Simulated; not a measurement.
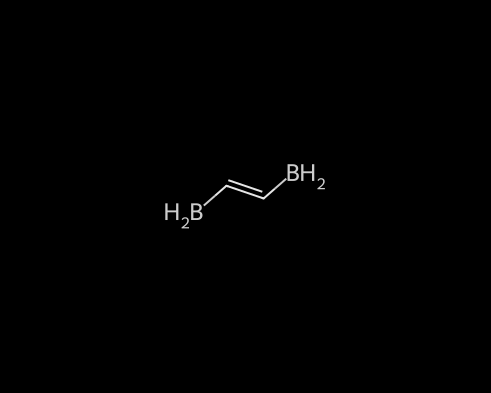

The picture comes from a calculation with the program.

Skeletal drawing of a molecule.

### Write the SMILES.

B/C=C/B

### What is the molecular formula?

C2H6B2.

Cost: a run of the calculation behind this (10 atoms in its input) needed 7 s of wall time on 2 threads of Arm Neoverse V1. The host was shared, so the time is rough. The program was a development build.
